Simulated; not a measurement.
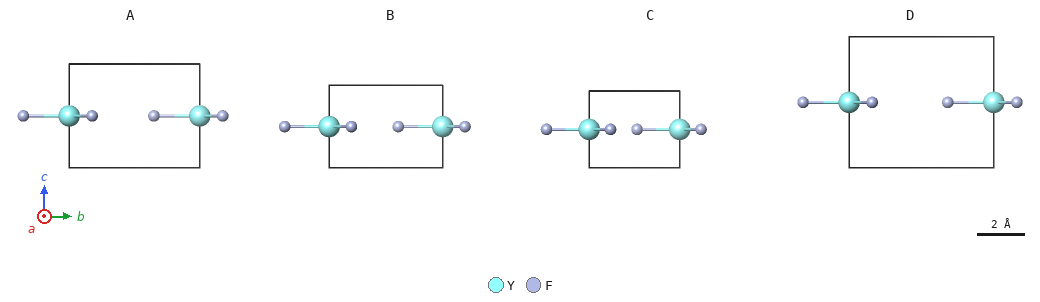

4 geometries from one relaxation of crystalline YF$_{3}$ (a generated structure, set up in P-6m2) (coarse preliminary run), in shuffled order. A ball-and-stick model of the cell of the calculation, seen along the a axis.

Theory: DFT PBE, scalar-relativistic, plane waves, PAW. Set-up: plane-wave cutoff 420 eV; k-point mesh 6 × 6 × 6; occupations gaussian; smearing width 0.1 eV; no spin polarisation; cell and atoms relaxed; force threshold 0.04 eV/Å; at most 70 steps.

**Order the frames from highest to lowest energy.**

C, B, A, D. They are steps 0, 10, 20, 36, at +6871 meV per atom, +411 meV per atom, +96.4 meV per atom relative to the last. The largest moves relative to the cell, 0.96 Å, are those of F atoms. Y stays in place. The volume changes by +334.9 %, with a = b 4.528 → 7.234 Å (+59.8 %), c 3.330 → 5.672 Å (+70.4 %). Near-neighbour distances that change, for instance: F–F 1.327 → 3.779 Å, Y–Y 3.330 → 5.672 Å, F–Y 1.848 → 1.995 Å. The space group stays P-6m2 (No. 187). After 28 accepted moves (36 points after the start) the energy has fallen by 6871 meV per atom. Largest force component: 44 eV/Å at the start, 0.016 eV/Å at the end. Pressure: 139.31 GPa at the start and 0.24 GPa at the end. The line search rejected the trial step at point 30 of the run. At 7 points the geometry stayed and the basis and grid were re-selected for the new cell (energy shift of 347 meV per atom at most each time). The run took 3.8 min on 1 thread of Intel(R) Xeon(R) Platinum 8488C (Sapphire Rapids), with other jobs on the host, peak memory 0.54 GiB.
